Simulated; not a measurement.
EuFe2As2: single-point calculation

The run: single-point calculation of EuFe2As2 (I4/mmm, 5 atoms in the cell). Method and program: DFT, PBE, plane waves, PAW, Ueff = 6 eV on Eu f.

The structure was built on a prototype by a generator; it need not be a known phase. The run did not end well. Figures and captions count atoms from 1; the log counts them from 0 in places.

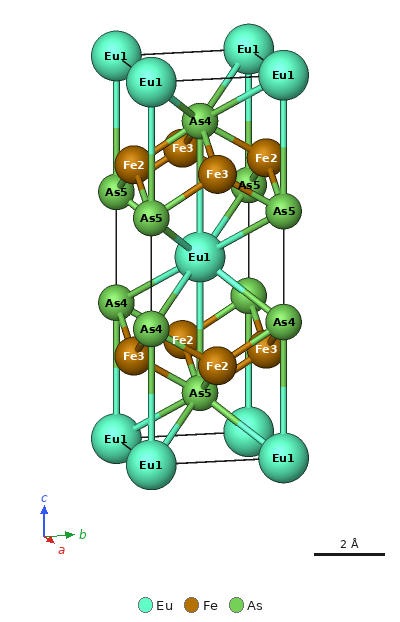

*The input geometry (ball-and-stick view of the cell 2 times as large as that of the calculation, set on its symmetry axes, seen slightly off an axis; atoms are numbered from 1 in the order of the input). An atom can appear more than once, as a periodic image.*

**Input file**
```yaml
crystal:
  lattice:
    - [-1.9811750657, 1.9811750657, 5.6530581754]
    - [1.9811750657, -1.9811750657, 5.6530581754]
    - [1.9811750657, 1.9811750657, -5.6530581754]
  atoms:
    - { symbol: Eu, position: [0.0, 0.0, 0.0], spin: 7.0 }
    - { symbol: Fe, position: [0.75, 0.25, 0.5], spin: -2.5 }
    - { symbol: Fe, position: [0.25, 0.75, 0.5], spin: -2.5 }
    - { symbol: As, position: [0.3550907483, 0.3550907483, 0.0] }
    - { symbol: As, position: [0.6449092517, 0.6449092517, 0.0] }
basis:
  ecutwfc: 420
  ecutrho_ratio: 4
kpoints:
  mp_grid: { grid: [10, 10, 10] }
hamiltonian:
  xc: pbe
  hubbard: { sites: [{ species: Eu, l: f, u_eff: 6.0 }] }
scf:
  occupations: { method: gaussian, width: 0.05 }
  algorithm: direct_min
output:
  forces: true
  stress: true
  write_density: true
  write_potential: true
  elf: true
  volumetric_format: npy
magnetization:
  spin_polarized: true
```

Machine: 4 threads of AMD EPYC (Zen 3), 32 GiB of memory available, shared host.

Launched with:
```bash
dft run input.yaml --threads 4 --pin off --max-ram 7168MiB --backend cpu --events-out ev --progress --plain --runs-dir out
```

**The program's output**
```
Eu: projections on atomic orbitals take those of the free atom [Kr 4d10] 4f7 5s2 5p6 5d0 6s2, of charge +0.00 (hamiltonian.pseudopotentials.projection_atoms); the dataset's partial waves leave at most 1.0e-3 of an orbital's norm unspanned inside its sphere
Fe: projections on atomic orbitals take those of the free atom [Ne] 3s2 3p6 3d6 4s2, of charge +0.00 (hamiltonian.pseudopotentials.projection_atoms); the dataset's partial waves leave at most 1.1e-6 of an orbital's norm unspanned inside its sphere
As: projections on atomic orbitals take those of the free atom [Ar] 3d10 4s2 4p3, of charge +0.00 (hamiltonian.pseudopotentials.projection_atoms); the dataset's partial waves leave at most 1.7e-6 of an orbital's norm unspanned inside its sphere
Engine: dft, x86_64-unknown-linux-gnu
Pseudopotentials: kind: paw
Pseudopotential: Eu, paw, valence charge 17, recommended cutoff 420 eV (normal), Eu.paw
Pseudopotential: Fe, paw, valence charge 16, recommended cutoff 420 eV (normal), Fe.paw
Pseudopotential: As, paw, valence charge 15, recommended cutoff 420 eV (normal), As.paw
Functional definition: PBE
  parameter kappa = 0.804
  parameter beta = 0.06672455060314922
  exchange = pbe_x(kappa = kappa, mu = beta*pi^2/3)
  correlation = pbe_c(beta = beta)
davidson cushion auto → off  (block headroom 14 ≥ Hubbard manifold empty extent 4; pin scf.eigensolver.cushion to override)
Crystal: 5 atoms, lattice volume = 88.754 Å³
Basis set: ecut = 420 eV, 1719 PW (Γ), exchange–correlation on 90×90×90 points (8 copies of the dense FFT grid, shifted against one another)
Bands: 55, of which v1, the nominal top of the filled ones, is band 40 counted from 1 (39 counted from 0)
Symmetry: 16 space group operations
Space group: I4/mmm (ITA 139), of the structure as read, at distance tolerance 4.5e-5 Å
Magnetic group: BNS 139.531 (UNI 1191), of the structure as read, at distance tolerance 4.5e-5 Å
k-points: 102 of 1000
Non-local potential: Eu, projectors of the file, l = 0: 3, l = 1: 2, l = 2: 2, l = 3: 3
Non-local potential: Fe, projectors of the file, l = 0: 3, l = 1: 2, l = 2: 3, l = 3: 1
Non-local potential: As, projectors of the file, l = 0: 2, l = 1: 2, l = 2: 3, l = 3: 1
PAW form: soft (Blöchl's): semilocal exchange-correlation on the pseudo side does not see the compensation charge
PAW one-centre angular grid: Eu, 590 points (default); XC on 64 Gauss nodes
PAW one-centre angular grid: Fe, 590 points (default); XC on 64 Gauss nodes
PAW one-centre angular grid: As, 590 points (default); XC on 64 Gauss nodes
Initial density: superposition of atomic densities (chi_scale 0.1, normalization cell)
Starting moments: Σ|m| = 5 μB on 2 of 5 sites
Initial wavefunctions: pseudopotential atomic-orbital guess
Functional: x = pbe(κ = 0.804, μ = 0.2195149727645171), c = pbe(β = 0.06672455060314922)
iter 1 solved again at ethr=1.85e-2 eV; its pass at ethr=1.00e-1 eV (dr2=1.46e1 eV) is discarded
SCF iter   1: F=—  HF=-27441.581497 eV  |F-HF|=—  |Δ(HF+E_count)|=         —  Δρ=1.08e-1 (↑1.08e-1 ↓3.25e-2)  dr2=1.71e1  dr2_m=3.07e0  M=4.359 μB ∫|m|=9.735 μB  β_m=0.30  ethr=1.85e-2  ⟨swp⟩=2.4  Hψ=51969  notcnv=0
preconditioner: auto → Kerker (q_TF=auto, 2.676 Å⁻¹)  [metal: Δε(μ)=0.004 eV  Ē_g=10.886 eV  σ=0.050 eV  W_gap=0.04  n_scr=32 (ndim 8)  ℏωp=25.2 eV  f_vac=0.000  D(μ)=5.20/eV (n_scr^D=52)]
spin=Collinear: Kerker preconditioning applied to the charge; magnetization (m = ρ↑ − ρ↓) channel mixes plain (no charge-response kernel on spin).
SCF iter   2: F=—  HF=-27441.122285 eV  |F-HF|=—  |Δ(HF+E_count)|=   4.59e-1  Δρ=5.52e-2 (↑3.29e-2 ↓5.52e-2)  dr2=2.72e0  dr2_m=7.29e-1  M=3.746 μB ∫|m|=10.548 μB  β_m=0.31  ethr=1.85e-2  ⟨swp⟩=3.1  Hψ=23389  notcnv=0
SCF iter   3: F=—  HF=-27441.371529 eV  |F-HF|=—  |Δ(HF+E_count)|=   2.49e-1  Δρ=3.67e-2 (↑3.67e-2 ↓2.63e-2)  dr2=2.10e0  dr2_m=6.46e-1  M=4.146 μB ∫|m|=10.215 μB  β_m=0.29  ethr=3.44e-3  ⟨swp⟩=4.3  Hψ=27857  notcnv=0  defer=35
SCF iter   4: F=—  HF=-27441.826721 eV  |F-HF|=—  |Δ(HF+E_count)|=   4.55e-1  Δρ=1.96e-2 (↑1.83e-2 ↓1.96e-2)  dr2=4.53e-1  dr2_m=2.26e-1  M=4.486 μB ∫|m|=10.127 μB  β_m=0.44  ethr=2.66e-3  ⟨swp⟩=4.3  Hψ=24788  notcnv=0  defer=41
SCF iter   5: F=—  HF=-27441.926108 eV  |F-HF|=—  |Δ(HF+E_count)|=   9.94e-2  Δρ=2.13e-2 (↑1.98e-2 ↓2.13e-2)  dr2=4.96e-2  dr2_m=3.14e-1  M=5.440 μB ∫|m|=9.345 μB  β_m=0.73  ethr=5.73e-4  ⟨swp⟩=5.3  Hψ=32338  notcnv=0  defer=92
SCF iter   6: F=—  HF=-27442.006305 eV  |F-HF|=—  |Δ(HF+E_count)|=   8.02e-2  Δρ=2.47e-2 (↑2.47e-2 ↓1.84e-2)  dr2=6.99e-2  dr2_m=3.59e-1  M=5.809 μB ∫|m|=8.929 μB  β_m=0.63  ethr=6.28e-5  ⟨swp⟩=4.6  Hψ=27870  notcnv=0  defer=520
SCF iter   7: F=—  HF=-27442.179580 eV  |F-HF|=—  |Δ(HF+E_count)|=   1.73e-1  Δρ=2.12e-2 (↑2.12e-2 ↓1.49e-2)  dr2=6.80e-2  dr2_m=2.53e-1  M=6.329 μB ∫|m|=8.289 μB  β_m=0.22  ethr=6.28e-5  ⟨swp⟩=4.7  Hψ=31787  notcnv=0  defer=2
SCF iter   8: F=—  HF=-27442.225885 eV  |F-HF|=—  |Δ(HF+E_count)|=   4.63e-2  Δρ=1.06e-2 (↑1.06e-2 ↓9.12e-3)  dr2=2.77e-2  dr2_m=7.17e-2  M=6.488 μB ∫|m|=8.025 μB  β_m=0.87  ethr=6.28e-5  ⟨swp⟩=3.3  Hψ=24200  notcnv=0  defer=3
SCF iter   9: F=—  HF=-27442.257810 eV  |F-HF|=—  |Δ(HF+E_count)|=   3.19e-2  Δρ=6.89e-3 (↑6.89e-3 ↓4.77e-3)  dr2=6.32e-2  dr2_m=1.62e-2  M=6.991 μB ∫|m|=7.334 μB  β_m=0.93  ethr=3.50e-5  ⟨swp⟩=4.7  Hψ=34946  notcnv=0  defer=1
SCF iter  10: F=—  HF=-27442.260783 eV  |F-HF|=—  |Δ(HF+E_count)|=   2.97e-3  Δρ=3.37e-3 (↑2.94e-3 ↓3.37e-3)  dr2=2.46e-3  dr2_m=6.66e-3  M=6.789 μB ∫|m|=7.530 μB  β_m=0.93  ethr=3.50e-5  ⟨swp⟩=3.9  Hψ=27650  notcnv=0  defer=4
SCF iter  11: F=—  HF=-27442.265645 eV  |F-HF|=—  |Δ(HF+E_count)|=   4.86e-3  Δρ=2.38e-3 (↑1.99e-3 ↓2.38e-3)  dr2=1.18e-2  dr2_m=4.03e-4  M=6.907 μB ∫|m|=7.365 μB  β_m=0.93  ethr=3.12e-6  ⟨swp⟩=4.6  Hψ=33910  notcnv=0
SCF iter  12: F=—  HF=-27442.263822 eV  |F-HF|=—  |Δ(HF+E_count)|=   1.82e-3  Δρ=2.44e-3 (↑2.44e-3 ↓9.61e-4)  dr2=3.11e-3  dr2_m=2.13e-3  M=6.843 μB ∫|m|=7.442 μB  β_m=0.97  ethr=3.12e-6  ⟨swp⟩=3.6  Hψ=26124  notcnv=0
iter 13 solved again at ethr=1.49e-7 eV; its pass at ethr=3.12e-6 eV (dr2=1.18e-4 eV) is discarded
SCF iter  13: F=—  HF=-27442.264498 eV  |F-HF|=—  |Δ(HF+E_count)|=   6.76e-4  Δρ=5.98e-4 (↑3.90e-4 ↓5.98e-4)  dr2=1.00e-4  dr2_m=1.75e-4  M=6.888 μB ∫|m|=7.390 μB  β_m=0.91  ethr=1.49e-7  ⟨swp⟩=3.0  Hψ=44294  notcnv=0
SCF iter  14: F=—  HF=-27442.264555 eV  |F-HF|=—  |Δ(HF+E_count)|=   5.74e-5  Δρ=2.75e-4 (↑2.75e-4 ↓1.85e-4)  dr2=2.49e-4  dr2_m=6.21e-6  M=6.910 μB ∫|m|=7.365 μB  β_m=0.95  ethr=1.27e-7  ⟨swp⟩=4.0  Hψ=26231  notcnv=0
Initial density: handed on by an earlier stage of this run
Starting moments: Σ|m| = 5 μB on 2 of 5 sites; this step starts from the density that it was given
iter 1 solved again at ethr=3.39e-7 eV; its pass at ethr=1.27e-6 eV (dr2=2.68e-4 eV) is discarded
SCF iter   1: F=—  HF=-27442.264575 eV  |F-HF|=—  |Δ(HF+E_count)|=         —  Δρ=2.26e-4 (↑2.26e-4 ↓1.70e-4)  dr2=1.94e-4  dr2_m=2.68e-6  M=6.909 μB ∫|m|=7.364 μB  ethr=3.39e-7  ⟨swp⟩=2.4  Hψ=95870  notcnv=0
iteration 1: the SCF starts in the orbital order of the open f shells that the search before it chose, by its bands or by converging an SCF in each of two, with that order's moments; no other order was found more than 0.2 meV higher (one found slightly lower counts as degenerate)
preconditioner: auto → Kerker (q_TF=auto, 2.676 Å⁻¹)  [metal: Δε(μ)=0.008 eV  Ē_g=10.492 eV  σ=0.050 eV  W_gap=0.09  n_scr=32 (ndim 8)  ℏωp=25.2 eV  f_vac=0.000  D(μ)=2.88/eV (n_scr^D=24)]
spin=Collinear: Kerker preconditioning applied to the charge; magnetization (m = ρ↑ − ρ↓) channel mixes plain (no charge-response kernel on spin).
SCF iter   2: F=—  HF=-27442.266095 eV  |F-HF|=—  |Δ(HF+E_count)|=         —  Δρ=2.08e-3 (↑2.08e-3 ↓1.91e-3)  dr2=1.77e-2  dr2_m=1.06e-5  M=6.906 μB ∫|m|=7.357 μB  β_m=0.30  ethr=2.46e-7  ⟨swp⟩=5.0  Hψ=28842  notcnv=0
Mixer restart at iter 2: flushing history
SCF iter   3: F=—  HF=-27442.264973 eV  |F-HF|=—  |Δ(HF+E_count)|=   1.12e-3  Δρ=1.03e-3 (↑1.03e-3 ↓9.76e-4)  dr2=2.39e-3  dr2_m=1.85e-6  M=6.909 μB ∫|m|=7.363 μB  ethr=2.46e-7  ⟨swp⟩=5.0  Hψ=31737  notcnv=0
Mixer restart at iter 3: flushing history
Error: SIGTERM received: cancelled by the caller after 3 completed SCF iterations
```

**What the run reported**

| quantity | value |
| --- | --- |
| outcome | stopped at the time limit |
| space group (tolerance 0.01 Å) | I4/mmm (139) |
| wall time | 1.9 min (CPU time 6.9 min) |
| peak memory | 1.4 GiB |

**Diagnosis**

Settings chosen away from the usual ones: scf.algorithm = "direct_min". The run was cut off by its time limit, so the output is incomplete. The program warns: cancelled by the caller after 3 completed SCF iterations.
